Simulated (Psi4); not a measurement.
# P2H4: single-point calculation

P2H4, SMILES PP, computed with B3LYP/6-31G*, RKS (Psi4 1.11).

The geometry comes from this level: PBE0-D4/def2-TZVP.

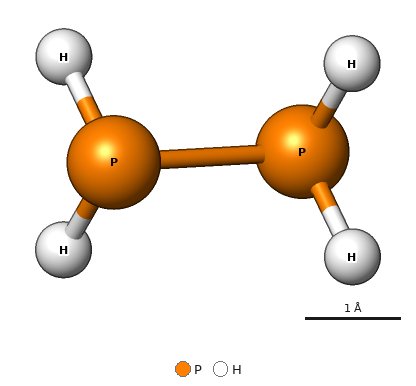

The input geometry (ball-and-stick view, seen on its broad side). Bond lengths as drawn: H–P 1.42 Å and P–P 2.23 Å.

Results in brief

| quantity | value |
| --- | --- |
| outcome | converged |
| total energy | −685.089615 hartree |
| basis functions | 44 |
| HOMO | −6.60 eV |
| LUMO | −0.24 eV |
| dipole moment | 0.00 D |
| hardware | 1 thread of AMD EPYC (Zen 5), 16 GiB of memory available, shared host |
| wall time | 1.3 s |
| peak memory | 0.27 GiB |

The input (input.in)
```
memory 1600 MB

molecule molecule1 {
  P      0.68993901    -1.98194476    -0.15552446
  P     -0.69012798     1.98251168     0.14758761
  H     -0.93919388    -2.87540727     1.78579119
  H     -1.08111232    -2.63219952    -2.06906113
  H      0.95015430     2.88107645    -1.78182276
  H      1.07034088     2.62596342     2.07302956
  units bohr
  symmetry c1
}

set {
  basis 6-31G*
  puream true
  scf_type pk
  dft_radial_points 50
  dft_spherical_points 194
}

e_tot, wfn = energy("b3lyp", return_wfn=True)
print_variables()
```

Command:
```bash
psi4 input.in input.out -n 1
```

Log
```
Psi4 1.11 release

   => Loading Basis Set <=

    Name: 6-31G*
    Role: ORBITAL
    Keyword: BASIS

         ---------------------------------------------------------
                                   SCF
                              RKS Reference
                        1 Threads,   1525 MiB Core
         ---------------------------------------------------------

  ==> Geometry <==

    Molecular point group: c1
    Full point group: C1

    Geometry (in Bohr), charge = 0, multiplicity = 1:

       Center              X                  Y                   Z               Mass
    ------------   -----------------  -----------------  -----------------  -----------------
         P            0.690024835310    -1.982202240930    -0.151919740760    30.973761998420
         P           -0.690042154690     1.982254199070     0.151192329240    30.973761998420
         H           -0.939108054690    -2.875664750930     1.789395909240     1.007825032230
         H           -1.081026494690    -2.632457000930    -2.065456410760     1.007825032230
         H            0.950240125310     2.880818969070    -1.778218040760     1.007825032230
         H            1.070426705310     2.625705939070     2.076634279240     1.007825032230

  Running in c1 symmetry.

  Rotational constants: A =      2.15258  B =      0.19476  C =      0.19342 [cm^-1]
  Rotational constants: A =  64532.86852  B =   5838.88252  C =   5798.62069 [MHz]
  Nuclear repulsion =   88.619053925091251

  Charge       = 0
  Multiplicity = 1
  Electrons    = 34
  Nalpha       = 17
  Nbeta        = 17

  ==> Algorithm <==

  SCF Algorithm Type is PK.
  DIIS enabled.
  MOM disabled.
  Fractional occupation disabled.
  Guess Type is SAD.
  Energy threshold   = 1.00e-06
  Density threshold  = 1.00e-06
  Integral threshold = 1.00e-12

  ==> Primary Basis <==

  Basis Set: 6-31G*
    Blend: 6-31G*
    Number of shells: 24
    Number of basis functions: 44
    Number of Cartesian functions: 46
    Spherical Harmonics?: true
    Max angular momentum: 2

  ==> DFT Potential <==

   => LibXC <=

    Version 7.1.2

   => Composite Functional: B3LYP <=

    B3LYP Hyb-GGA Exchange-Correlation Functional

    Deriv               =              1
    GGA                 =           TRUE
    Meta                =          FALSE

    Exchange Hybrid     =           TRUE
    MP2 Hybrid          =          FALSE

   => Exchange Functionals <=

    0.0800   Slater exchange
    0.7200         Becke 88

   => Exact (HF) Exchange <=

    0.2000               HF

   => Correlation Functionals <=

    0.1900   Vosko, Wilk & Nusair (VWN5_RPA)
    0.8100   Lee, Yang & Parr

   => LibXC Density Thresholds  <==

    XC_HYB_GGA_XC_B3LYP:  1.00E-15

   => Molecular Quadrature <=

    Radial Scheme          =       TREUTLER
    Pruning Scheme         =           NONE
    Nuclear Scheme         =       TREUTLER

    Blocking Scheme        =         OCTREE
    BS radius alpha        =              1
    Pruning alpha          =              1
    Radial Points          =             50
    Spherical Points       =            194
    Total Points           =          56462
    Total Blocks           =            504
    Max Points             =            248
    Max Functions          =             43
    Weights Tolerance      =       1.00E-15

  ==> Integral Setup <==

  Using in-core PK algorithm.
   Calculation information:
      Number of atoms:                   6
      Number of AO shells:              24
      Number of primitives:             70
      Number of atomic orbitals:        46
      Number of basis functions:        44

      Integral cutoff                 1.00e-12
      Number of threads:                 1

  Performing in-core PK
  Using 981090 doubles for integral storage.
  We computed 43757 shell quartets total.
  Whereas there are 45150 unique shell quartets.

  ==> DiskJK: Disk-Based J/K Matrices <==

    J tasked:                  Yes
    K tasked:                  Yes
    wK tasked:                  No
    Memory [MiB]:             1078
    Schwarz Cutoff:          1E-12

  Cached 100.0% of DFT collocation blocks in 0.064 [GiB].

  Minimum eigenvalue in the overlap matrix is 6.1198245329E-03.
  Reciprocal condition number of the overlap matrix is 1.4904573866E-03.
    Using symmetric orthogonalization.

  ==> Pre-Iterations <==

  SCF Guess: Superposition of Atomic Densities via on-the-fly atomic UHF (no occupation information).

   -------------------------
    Irrep   Nso     Nmo
   -------------------------
     A         44      44
   -------------------------
    Total      44      44
   -------------------------

  ==> Iterations <==

                        Total Energy        Delta E     RMS |[F,P]|

   @RKS iter SAD:  -684.77565028723404   -6.84776e+02   0.00000e+00
   @RKS iter   1:  -685.03539471786280   -2.59744e-01   5.91330e-03 ADIIS/DIIS
   @RKS iter   2:  -685.05352705628297   -1.81323e-02   4.99916e-03 ADIIS/DIIS
   @RKS iter   3:  -685.08936332739029   -3.58363e-02   4.16201e-04 ADIIS/DIIS
   @RKS iter   4:  -685.08961122715823   -2.47900e-04   5.02946e-05 DIIS
   @RKS iter   5:  -685.08961512805581   -3.90090e-06   6.48204e-06 DIIS
   @RKS iter   6:  -685.08961518698356   -5.89278e-08   9.74205e-07 DIIS
  Energy and wave function converged.

  ==> Post-Iterations <==

   Electrons on quadrature grid:
      Ntotal   =   33.9999570165 ; deviation = -4.298e-05

    Orbital Energies [Eh]
    ---------------------

    Doubly Occupied:

       1A    -77.067304     2A    -77.067279     3A     -6.556370
       4A     -6.556363     5A     -4.717281     6A     -4.717237
       7A     -4.717228     8A     -4.717073     9A     -4.713222
      10A     -4.713151    11A     -0.691226    12A     -0.591975
      13A     -0.417046    14A     -0.370626    15A     -0.346539
      16A     -0.327269    17A     -0.242378

    Virtual:

      18A     -0.008997    19A      0.021674    20A      0.031556
      21A      0.050618    22A      0.109560    23A      0.238117
      24A      0.269369    25A      0.292962    26A      0.304274
      27A      0.324741    28A      0.340874    29A      0.483744
      30A      0.510192    31A      0.566712    32A      0.636349
      33A      0.637554    34A      0.650617    35A      0.658080
      36A      0.685721    37A      0.698446    38A      0.800748
      39A      0.816882    40A      0.876149    41A      0.993333
      42A      1.125270    43A      1.154053    44A      1.176813

    Final Occupation by Irrep:
              A
    DOCC [    17 ]
    NA   [    17 ]
    NB   [    17 ]

  @RKS Final Energy:  -685.08961518698356

   => Energetics <=

    Nuclear Repulsion Energy =             88.6190539250912508
    One-Electron Energy =               -1122.8227407814260914
    Two-Electron Energy =                 387.7924102136757369
    DFT Exchange-Correlation Energy =     -38.6783385443245891
    Empirical Dispersion Energy =           0.0000000000000000
    VV10 Nonlocal Energy =                  0.0000000000000000
    Total Energy =                       -685.0896151869835649

Computation Completed

Properties will be evaluated at   0.000000,   0.000000,   0.000000 [a0]

Properties computed using the SCF density matrix

 Multipole Moments:

 ------------------------------------------------------------------------------------
     Multipole            Electronic (a.u.)      Nuclear  (a.u.)        Total (a.u.)
 ------------------------------------------------------------------------------------

 L = 1.  Multiply by 2.5417464519 to convert [e a0] to [Debye]
 Dipole X            :         -0.0001756            0.0002725            0.0000969
 Dipole Y            :          0.0007402           -0.0008175           -0.0000772
 Dipole Z            :         -0.0097309            0.0114446            0.0017137
 Magnitude           :                                                    0.0017181

 ------------------------------------------------------------------------------------

	total time  =          1 seconds =       0.02 minutes

  Variable Map:
  ----------------------------------------------------------------------------
  "CURRENT ENERGY"              =>    -685.089615186984
  "CURRENT REFERENCE ENERGY"    =>    -685.089615186984
  "DD SOLVATION ENERGY"         =>       0.000000000000
  "DFT FUNCTIONAL TOTAL ENERGY" =>    -685.089615186984
  "DFT TOTAL ENERGY"            =>    -685.089615186984
  "DFT VV10 ENERGY"             =>       0.000000000000
  "DFT XC ENERGY"               =>     -38.678338544325
  "GRID ELECTRONS ALPHA"        =>      16.999978508230
  "GRID ELECTRONS BETA"         =>      16.999978508230
  "GRID ELECTRONS TOTAL"        =>      33.999957016460
  "NUCLEAR REPULSION ENERGY"    =>      88.619053925091
  "ONE-ELECTRON ENERGY"         =>   -1122.822740781426
  "PCM POLARIZATION ENERGY"     =>       0.000000000000
  "PE ENERGY"                   =>       0.000000000000
  "SCF ITERATION ENERGY"        =>    -685.089615186984
  "SCF ITERATIONS"              =>       6.000000000000
  "SCF TOTAL ENERGY"            =>    -685.089615186984
  "TWO-ELECTRON ENERGY"         =>     387.792410213676
  "XC GRID RADIAL POINTS"       =>      50.000000000000
  "XC GRID SPHERICAL POINTS"    =>     194.000000000000
  "XC GRID TOTAL POINTS"        =>   56462.000000000000

  Array Variable Map:
  ----------------------------------------------------------------------------
  "CURRENT DIPOLE"              =>       0.000096924399 ... 0.001713651725 1 by 3
  "SCF DIPOLE"                  =>       0.000096924399 ... 0.001713651725 1 by 3
  "SCF TOTAL ENERGIES"          =>    -684.775650287234 ... -685.089615186984 1 by 7

    Psi4 run time: 0:00:00.77
```

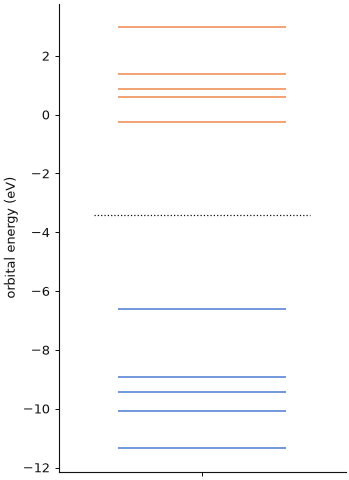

Orbital energies near the frontier; the dotted line parts filled from empty levels, and levels within 0.02 eV of each other stand side by side. Highest filled −6.60 eV, lowest empty −0.24 eV, 6.36 eV apart.
